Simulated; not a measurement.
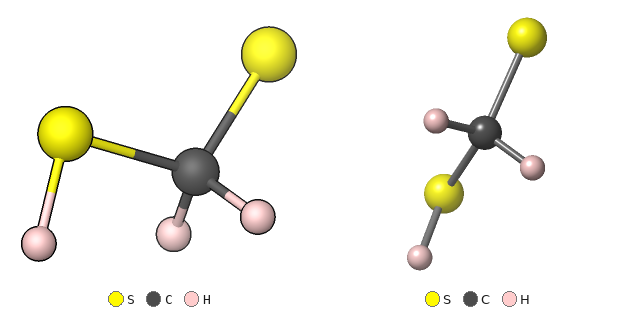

Two views of one molecule.

The species is neutral and a spin doublet. The computed structure is the end point of a PBE-D4/def2-SVP optimisation. No frequency run is at hand to confirm it as a minimum.

What does the picture show?

Formula CH3S2. This geometry has Cs symmetry. It is an open-shell species. Coordination: 1 C tetrahedral; 1 S bent.

Cost: the calculation behind this (6 atoms in its input) took 20 s (wall time) on 2 threads of Arm Neoverse V1. The host was shared with other jobs. The program was a development build.
